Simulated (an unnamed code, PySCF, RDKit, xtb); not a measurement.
**Which structure has the formula C2H5?**

Only the formula C2H5 is given (odd number of electrons). Aim: find the structure of lowest free energy at 298.15 K, then its properties.

The funnel: GFN2-xTB relaxations, single points with a density functional, relaxations at PBE0-D3(BJ)/def2-SVP, harmonic vibrations, and a last energy at a higher level. All values are calculated.

## Step 1: Possible bonding patterns

A program enumerates the bonding patterns with one Lewis structure each (two rings at most, one unusual centre or charged pair), with their diastereomers. O–O, O–halogen and N–halogen bonds and N–N–N chains are not drawn. That gives 1 candidate.

```
label  SMILES     spin
 c417  [CH2]C  doublet
```

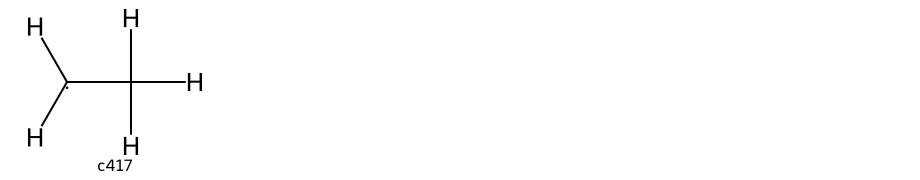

Structural formulas of the candidates.

Candidates are built by distance geometry, with a force field where one applies, in up to four conformers (letters a to d).

## Step 2: Cheap relaxation of all starts

All 1 starts are relaxed the same way. One of them, c417a (enumerated, embedded by distance geometry and MMFF94), in full:

start.xyz

```xyz
7
c417a
C      0.928032    -1.394075     1.355428
C      1.069759    -0.536602     0.105119
H      0.097793    -1.186921     2.034799
H      1.540323    -2.243702     1.507704
H      0.785379     0.462715     0.318043
H      0.491884    -0.961291    -0.707135
H      2.105460    -0.540008    -0.182212
```

The run is started by

```sh
$ xtb start.xyz --gfn 2 --opt --uhf 1
```

Standard output, cut to the lines that bear on the results:

```text
* xtb version 6.7.1
[...]
          :  # basis functions                  13          :
[...]
          :  # electrons                        13          :
[...]
          :  Hamiltonian                  GFN2-xTB          :
[...]
          :  net charge                          0          :
          :  unpaired electrons                  1          :
[...]
   *** convergence criteria satisfied after 9 iterations ***
[...]
   *** GEOMETRY OPTIMIZATION CONVERGED AFTER 5 ITERATIONS ***
[...]
   *** convergence criteria satisfied after 3 iterations ***
[...]
         ::                     SUMMARY                     ::
         :::::::::::::::::::::::::::::::::::::::::::::::::::::
         :: total energy              -6.735341514690 Eh    ::
         :: gradient norm              0.000464483536 Eh/a0 ::
         :: HOMO-LUMO gap             11.793964752896 eV    ::
         ::.................................................::
         :: SCC energy                -6.843275932360 Eh    ::
         :: -> isotropic ES            0.002421303485 Eh    ::
         :: -> anisotropic ES          0.002655377185 Eh    ::
         :: -> anisotropic XC          0.006433160371 Eh    ::
         :: -> dispersion             -0.001712836875 Eh    ::
         :: repulsion energy           0.107934417670 Eh    ::
         :: add. restraining           0.000000000000 Eh    ::
         :: total charge               0.000000000000 e     ::
         :::::::::::::::::::::::::::::::::::::::::::::::::::::
[...]
         7        1.0000           -0.3030538              -8.2465 (HOMO)
         8                          0.1303664               3.5475 (LUMO)
[...]
     #   Z          covCN         q      C6AA      α(0)
     1   6          2.831    -0.111    30.809     9.096
     2   6          3.751    -0.090    22.279     6.731
     3   1          0.926     0.030     2.580     2.512
     4   1          0.926     0.031     2.579     2.511
     5   1          0.925     0.044     2.402     2.424
     6   1          0.923     0.053     2.280     2.362
     7   1          0.925     0.044     2.401     2.423
[...]
     #   Z sym  total        # sym  WBO       # sym  WBO       # sym  WBO
 ---------------------------------------------------------------------------
     1   6      3.178 --     2      1.118     4      0.987     3      0.987
     2   6      3.998 --     1      1.118     5      0.974     7      0.974
                             6      0.930
     3   1      0.999 --     1      0.987
     4   1      0.999 --     1      0.987
     5   1      0.998 --     2      0.974
     6   1      0.994 --     2      0.930
     7   1      0.998 --     2      0.974
 ---------------------------------------------------------------------------
[...]
molecular dipole:
                 x           y           z       tot (Debye)
 q only:        0.003       0.084      -0.165
   full:       -0.016       0.079      -0.204       0.556
molecular quadrupole (traceless):
[...]
          | TOTAL ENERGY               -6.735341514690 Eh   |
          | GRADIENT NORM               0.000464483536 Eh/α |
          | HOMO-LUMO GAP              11.793964752896 eV   |
           -------------------------------------------------
[...]
```

## Step 3: The minima found

1 of the 1 relaxations converged. 1 distinct structure remains:

```
label  start  SMILES after     spin  energy (kcal/mol)
c417a  drawn        [CH2]C  doublet                0.0
```

GFN2-xTB has no spin polarisation, so it can't rank spin states and is rough for open shells.

## Step 4: Screening with a density functional

A choice of the minima (the low ones first, few conformers of a pattern, up to a cap) and the lowest that fell apart get a single point at r2SCAN-D4/def2-SVP on the tight-binding geometry, and one at HF/STO-3G for comparison. The first, c417a:

input.yaml

```yaml
crystal:
  periodic: [false, false, false]
  atoms:
    - {symbol: C, position_ang: [0.920683, -1.377435, 1.346954]}
    - {symbol: C, position_ang: [1.086810, -0.556176, 0.138416]}
    - {symbol: H, position_ang: [0.111938, -1.191316, 2.026232]}
    - {symbol: H, position_ang: [1.530432, -2.245084, 1.504360]}
    - {symbol: H, position_ang: [0.754194, 0.467743, 0.307297]}
    - {symbol: H, position_ang: [0.489972, -0.948849, -0.697765]}
    - {symbol: H, position_ang: [2.124600, -0.548767, -0.193748]}
basis:
  gaussian:
    orbitals: def2-SVP
magnetization:
  spin_polarized: true
  initial_magnetization: 1
hamiltonian:
  xc: {name: r2SCAN}
  dispersion: d4
scf:
  lower_state_search: off
```

The run is started by

```sh
$ dft run input.yaml --threads 1 --pin off --max-ram 2610MiB --events-out events.jsonl --progress --plain --runs-dir runs
```

Standard output, cut to the lines that bear on the results:

```text
Warning: RAYON_NUM_THREADS=1 ignored (pool sized by the plan → 1); use --threads N
Functional definition: r2SCAN
  name "r2SCAN"
[...]
606 factors; their error is unknown
[...]
mean field -2150.88689832 eV, -79.0436355899 hartree, gradient 4.0e-6 eV, S^2 0.756121; 0 other end points of the search recorded, 0 dependent functions left out
reference -2150.88690673 eV, -79.0436358989 hartree; 9, 8 occupied and 44, 45 virtual orbitals, 606 factors
Total energy: -2150.90166558 eV, -79.0441782766 hartree
Checks for a lower state left out: stability, starts, cluster_reference, orbital_swaps, neighbouring_geometries, increment
```

Run time: 2 s. Hardware: 1 thread of Arm Neoverse V1, shared host.

Relative energies in kcal/mol, each column from its lowest structure that stays in one piece:

```
label  SMILES     spin  GFN2-xTB  HF/STO-3G  r2SCAN-D4/def2-SVP
c417a  [CH2]C  doublet       0.0        0.0                 0.0
```

## Step 5: Refinement at PBE0-D3(BJ)/def2-SVP

1 candidate is relaxed at PBE0-D3(BJ)/def2-SVP (chosen among the lowest in one piece). The first, c417a:

input.yaml

```yaml
crystal:
  periodic: [false, false, false]
  atoms:
    - symbol: C
      position_ang: [0.920683, -1.377435, 1.346954]
    - symbol: C
      position_ang: [1.086810, -0.556176, 0.138416]
    - symbol: H
      position_ang: [0.111938, -1.191316, 2.026232]
    - symbol: H
      position_ang: [1.530432, -2.245084, 1.504360]
    - symbol: H
      position_ang: [0.754194, 0.467743, 0.307297]
    - symbol: H
      position_ang: [0.489972, -0.948849, -0.697765]
    - symbol: H
      position_ang: [2.124600, -0.548767, -0.193748]
basis:
  gaussian:
    orbitals: def2-SVP
magnetization:
  spin_polarized: true
  initial_magnetization: 1
hamiltonian:
  xc: pbe0
  dispersion: d3bj
relax:
  f_tol: 0.003
```

The run is started by

```sh
$ dft run input.yaml --threads 1 --pin off --max-ram 2610MiB --events-out events.jsonl --progress --plain --runs-dir runs
```

Standard output, cut to the lines that bear on the results:

```text
Warning: RAYON_NUM_THREADS=1 ignored (pool sized by the plan → 1); use --threads N
[...]
Functional definition: PBE0
  name "PBE0"
[...]
602 factors; integrals over basis functions are off by at most 3.0e-4 eV
[...]
mean field -2149.57205664 eV, -78.9953160492 hartree, gradient 4.1e-5 eV, S^2 0.754498; 0 other end points of the search recorded, 0 dependent functions left out
[...]
reference -2149.57207681 eV, -78.9953167905 hartree; 9, 8 occupied and 44, 45 virtual orbitals, 602 factors
relax step   1: F+E_penalty+E_count = -2149.63368726 eV  Δ(F+E_penalty+E_count) = +0.000e0 eV  max|allowed force component| = 6.522e-1 eV/Å  Δτ_max = 0.0000 Å  (24 SCF iters, accepted)
[...]
relax step   3: F+E_penalty+E_count = -2149.66180279 eV  Δ(F+E_penalty+E_count) = -1.699e-3 eV  max|allowed force component| = 7.577e-2 eV/Å  Δτ_max = 0.0086 Å  (25 SCF iters, accepted)
[...]
mean field -2149.60054332 eV, -78.9963629153 hartree, gradient 7.7e-5 eV, S^2 0.754699; 1 other end points of the search recorded, 0 dependent functions left out
[...]
reference -2149.60056356 eV, -78.9963636593 hartree; 9, 8 occupied and 44, 45 virtual orbitals, 602 factors
Total energy: -2149.66193856 eV, -78.9986191491 hartree
Atom 0 at     0.925374    -1.376945     1.358774 Å, force     0.000568     0.001200    -0.000533 eV/Å
Atom 1 at     1.087434    -0.554851     0.136884 Å, force     0.000108     0.001272    -0.002361 eV/Å
Atom 2 at     0.094954    -1.202953     2.047633 Å, force    -0.001925     0.000477     0.001537 eV/Å
Atom 3 at     1.533061    -2.270920     1.519784 Å, force     0.001509    -0.002018     0.000309 eV/Å
Atom 4 at     0.758541     0.485361     0.291154 Å, force     0.000107    -0.000743     0.000499 eV/Å
Atom 5 at     0.486940    -0.946110    -0.710403 Å, force     0.000081     0.000134    -0.000057 eV/Å
Atom 6 at     2.132326    -0.533466    -0.212079 Å, force    -0.000448    -0.000320     0.000608 eV/Å
Dipole moment:    -0.012569     0.012621    -0.059832 e Å
```

Wall time 7.8 s (1 thread of Arm Neoverse V1, shared host).

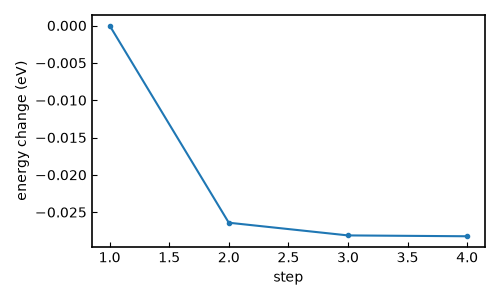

Energy along the run, all evaluated steps.

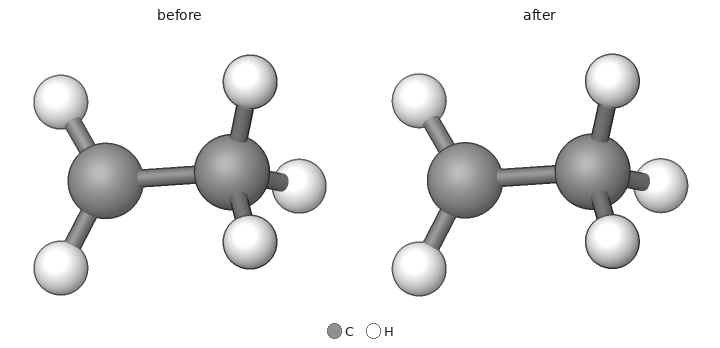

Before and after, at one scale.

After the run. Bond lengths: C1–C2 1.482 Å, C1–H3 1.093 Å, C1–H4 1.093 Å, C2–H5 1.102 Å, C2–H6 1.110 Å, C2–H7 1.102 Å. Angles: C1–C2–H5 112.1°, C1–C2–H6 112.0°, C1–C2–H7 112.1°, C2–C1–H3 121.0°, C2–C1–H4 121.0°, H5–C2–H6 106.2°, H5–C2–H7 108.0°, H6–C2–H7 106.2°, H3–C1–H4 117.4°.

## Step 6: After refinement

```
label     spin  r2SCAN-D4/def2-SVP (kcal/mol)  PBE0-D3(BJ)/def2-SVP, relaxed (kcal/mol)   time
c417a  doublet                            0.0                                       0.0  7.8 s
```

## Step 7: Harmonic analysis of the finalists

The lowest few in one piece go on as finalists. Harmonic vibrations at PBE0-D3(BJ)/def2-SVP test each finalist and give the zero-point energy and the thermal terms. The first, c417a:

input.yaml

```yaml
crystal:
  periodic: [false, false, false]
  atoms:
    - {symbol: C, position_ang: [0.925374, -1.376945, 1.358774]}
    - {symbol: C, position_ang: [1.087434, -0.554851, 0.136884]}
    - {symbol: H, position_ang: [0.094954, -1.202953, 2.047633]}
    - {symbol: H, position_ang: [1.533061, -2.270920, 1.519784]}
    - {symbol: H, position_ang: [0.758541, 0.485361, 0.291154]}
    - {symbol: H, position_ang: [0.486940, -0.946110, -0.710403]}
    - {symbol: H, position_ang: [2.132326, -0.533466, -0.212079]}
basis:
  gaussian: {orbitals: def2-SVP}
magnetization: {spin_polarized: true, initial_magnetization: 1}
hamiltonian: {xc: pbe0, dispersion: d3bj}
scf: {lower_state_search: "off"}
phonons: {}
```

The run is started by

```sh
$ dft run input.yaml --threads 1 --pin off --max-ram 2610MiB --events-out events.jsonl --progress --plain --runs-dir runs
```

Standard output, cut to the lines that bear on the results:

```text
Warning: RAYON_NUM_THREADS=1 ignored (pool sized by the plan → 1); use --threads N
Functional definition: PBE0
  name "PBE0"
[...]
605 factors; integrals over basis functions are off by at most 2.8e-4 eV
[...]
mean field -2149.60054333 eV, -78.9963629158 hartree, gradient 8.9e-6 eV, S^2 0.754699; 0 other end points of the search recorded, 0 dependent functions left out
[...]
reference -2149.60056357 eV, -78.9963636598 hartree; 9, 8 occupied and 44, 45 virtual orbitals, 605 factors
[...]
605 factors; integrals over basis functions are off by at most 2.8e-4 eV
mean field -2149.60041997 eV, -78.9963583824 hartree, gradient 2.6e-6 eV, S^2 0.754697; 0 other end points of the search recorded, 0 dependent functions left out
[...]
reference -2149.60044021 eV, -78.9963591263 hartree; 9, 8 occupied and 44, 45 virtual orbitals, 605 factors
[...]
605 factors; integrals over basis functions are off by at most 2.8e-4 eV
[...]
Total energy: -2149.66193858 eV, -78.9986191496 hartree
Atom 0 at     0.925374    -1.376945     1.358774 Å, force     0.000547     0.001188    -0.000498 eV/Å
Atom 1 at     1.087434    -0.554851     0.136884 Å, force     0.000102     0.001315    -0.002375 eV/Å
Atom 2 at     0.094954    -1.202953     2.047633 Å, force    -0.001914     0.000476     0.001524 eV/Å
Atom 3 at     1.533061    -2.270920     1.519784 Å, force     0.001515    -0.002026     0.000308 eV/Å
Atom 4 at     0.758541     0.485361     0.291154 Å, force     0.000115    -0.000760     0.000496 eV/Å
Atom 5 at     0.486940    -0.946110    -0.710403 Å, force     0.000076     0.000127    -0.000063 eV/Å
Atom 6 at     2.132326    -0.533466    -0.212079 Å, force    -0.000441    -0.000320     0.000607 eV/Å
Dipole moment:    -0.012569     0.012621    -0.059832 e Å
Vibrations: 120.70 473.38 802.07 963.28 1099.09 1174.12 1373.29 1439.07 1450.22 1461.41 2991.08 3087.74 3141.84 3168.54 3282.09 cm⁻¹, zero-point energy 1.613525 eV
Checks for a lower state left out: stability, starts, cluster_reference, orbital_swaps, neighbouring_geometries, increment
```

It took 42 s on 1 thread of Arm Neoverse V1, shared host.

## Step 8: Thermal terms of the finalists

At 298.15 K and 1 atm, ideal gas, rigid rotor and harmonic oscillator:

```
label  SMILES     spin  point group  lowest mode (cm⁻¹)  zero-point (kcal/mol)  G − E (kcal/mol)
c417a  [CH2]C  doublet           Cs                 121                   37.2              22.1
```

## Step 9: Energies at the top level

Single points at CCSD(T)/def2-TZVP on the refined geometries decide the order.

c417a, CCSD(T)/def2-TZVP:

Edit input.yaml of step 7 so:

```diff
@@ -11,6 +11,11 @@
 basis:
-  gaussian: {orbitals: def2-SVP}
-magnetization: {spin_polarized: true, initial_magnetization: 1}
-hamiltonian: {xc: pbe0, dispersion: d3bj}
-scf: {lower_state_search: "off"}
-phonons: {}
+  gaussian:
+    orbitals: def2-TZVP
+magnetization:
+  spin_polarized: true
+  initial_magnetization: 1
+correlation:
+  method: ccsd_t
+  frozen_orbitals: {H: 0, C: 1}
+scf:
+  omitted_lower_state_checks: [cluster_reference]
```

The run is started by

```sh
$ dft run input.yaml --threads 1 --pin off --max-ram 2610MiB --events-out events.jsonl --progress --plain --runs-dir runs
```

Standard output, cut to the lines that bear on the results:

```text
Warning: RAYON_NUM_THREADS=1 ignored (pool sized by the plan → 1); use --threads N
Functional definition: HF
  name "HF"
[...]
643 factors; integrals over basis functions are off by at most 1.2e-3 eV
[...]
mean field -2139.56326929 eV, -78.6274998983 hartree, gradient 2.2e-6 eV, S^2 0.763799; 0 other end points of the search recorded, 0 dependent functions left out
2 core orbitals not correlated: weight in the atoms' cores, before any rotation towards them, 1.000 or more for the frozen orbitals, at most 0.000 for the correlated occupied ones
reference -2139.56326929 eV, -78.6274998983 hartree; 7, 6 occupied and 83, 84 virtual orbitals, 643 factors
second order -8.61991450 eV of doubles, -0.00000000 eV of singles
cycle   1  -9.26373895 eV  change   -6.4e-1 eV  update   5.9e-2
[...]
cycle   9  -9.55183836 eV  change    8.2e-6 eV  update   1.3e-5
perturbative correction -0.30851102 eV, -0.0113375708 hartree
Total energy: -2149.42361867 eV, -78.9898610545 hartree
Checks for a lower state left out: cluster_reference
```

Run time: 10 s. Hardware: 1 thread of Arm Neoverse V1, shared host; peak memory 0.56 GiB.

## Step 10: Putting it together

Energies in kcal/mol from c417a; G adds the thermal terms to the CCSD(T)/def2-TZVP energy. The columns left of the relaxed level are at the tight-binding geometries.

```
label  SMILES     spin  GFN2-xTB  HF/STO-3G  r2SCAN-D4/def2-SVP  PBE0-D3(BJ)/def2-SVP  HF/def2-TZVP  MP2/def2-TZVP  CCSD(T)/def2-TZVP    G  share at equilibrium     T1
c417a  [CH2]C  doublet       0.0        0.0                 0.0                   0.0           0.0            0.0                0.0  0.0               100.0 %  0.011
```

Lowest found: c417a, `[CH2]C`, a doublet of point group Cs. Bond lengths: C1–C2 1.482 Å, C1–H3 1.093 Å, C1–H4 1.093 Å, C2–H5 1.102 Å, C2–H6 1.110 Å, C2–H7 1.102 Å. Angles: C1–C2–H5 112.1°, C1–C2–H6 112.0°, C1–C2–H7 112.1°, C2–C1–H3 121.0°, C2–C1–H4 121.0°, H5–C2–H6 106.2°, H5–C2–H7 108.0°, H6–C2–H7 106.2°, H3–C1–H4 117.4°.

```xyz
7

C     0.9254   -1.3769    1.3588
C     1.0874   -0.5549    0.1369
H     0.0950   -1.2030    2.0476
H     1.5331   -2.2709    1.5198
H     0.7585    0.4854    0.2912
H     0.4869   -0.9461   -0.7104
H     2.1323   -0.5335   -0.2121
```

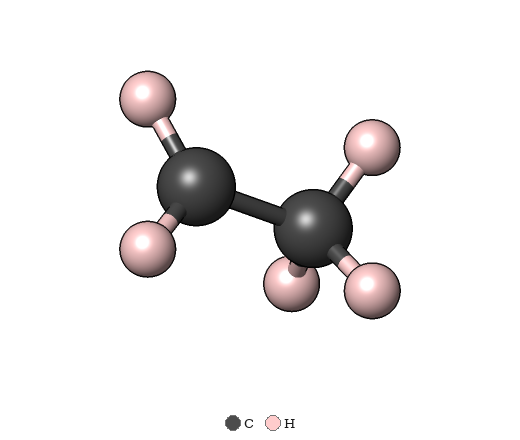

The lowest structure found, seen from a chosen angle (carbon dark grey, hydrogen pink).

## Step 11: Density, orbitals and dipole (PBE0/def2-TZVPD)

Edit input.yaml of step 9 so:

```diff
@@ -11,11 +11,6 @@
 basis:
-  gaussian:
-    orbitals: def2-TZVP
-magnetization:
-  spin_polarized: true
-  initial_magnetization: 1
-correlation:
-  method: ccsd_t
-  frozen_orbitals: {H: 0, C: 1}
-scf:
-  omitted_lower_state_checks: [cluster_reference]
+  gaussian: {orbitals: def2-TZVPD}
+total_charge: 0
+magnetization: {spin_polarized: true, initial_magnetization: 1}
+hamiltonian: {xc: {name: PBE0}}
+output: {forces: true, orbitals: {seedname: orbitals}}
```

The run is started by

```sh
$ dft run input.yaml --threads 1 --pin off --max-ram 2610MiB --events-out events.jsonl --progress --plain --runs-dir runs
```

Standard output, cut to the lines that bear on the results:

```text
Warning: RAYON_NUM_THREADS=1 ignored (pool sized by the plan → 1); use --threads N
Functional definition: PBE0
  name "PBE0"
[...]
603 factors; their error is unknown
[...]
mean field -2151.94113411 eV, -79.0823780406 hartree, gradient 3.8e-5 eV, S^2 0.755159; 0 other end points of the search recorded, 0 dependent functions left out
[...]
reference -2151.94116321 eV, -79.0823791100 hartree; 9, 8 occupied and 110, 111 virtual orbitals, 603 factors
Total energy: -2151.94116321 eV, -79.0823791100 hartree
Atom 0 at     0.925374    -1.376945     1.358774 Å, force    -0.066159    -0.167553     0.159132 eV/Å
Atom 1 at     1.087434    -0.554851     0.136884 Å, force     0.028817     0.127694    -0.179828 eV/Å
Atom 2 at     0.094954    -1.202953     2.047633 Å, force     0.269720    -0.048112    -0.222986 eV/Å
Atom 3 at     1.533061    -2.270920     1.519784 Å, force    -0.189576     0.292996    -0.054349 eV/Å
Atom 4 at     0.758541     0.485361     0.291154 Å, force     0.080406    -0.267829    -0.019289 eV/Å
Atom 5 at     0.486940    -0.946110    -0.710403 Å, force     0.136084     0.078657     0.212267 eV/Å
Atom 6 at     2.132326    -0.533466    -0.212079 Å, force    -0.259292    -0.015854     0.105054 eV/Å
Dipole moment:    -0.011463     0.015772    -0.063193 e Å
```

Run time: 3.6 s. Hardware: 1 thread of Arm Neoverse V1, shared host.

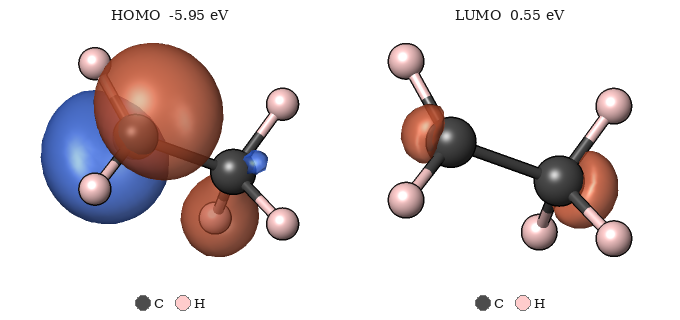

Frontier orbitals of this run (spin up), surfaces at ±0.2 Å^-3/2.

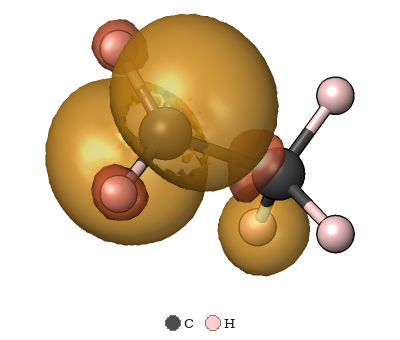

Spin density, surfaces at ±0.03 e/Å³.

[end of part 1 of 2]
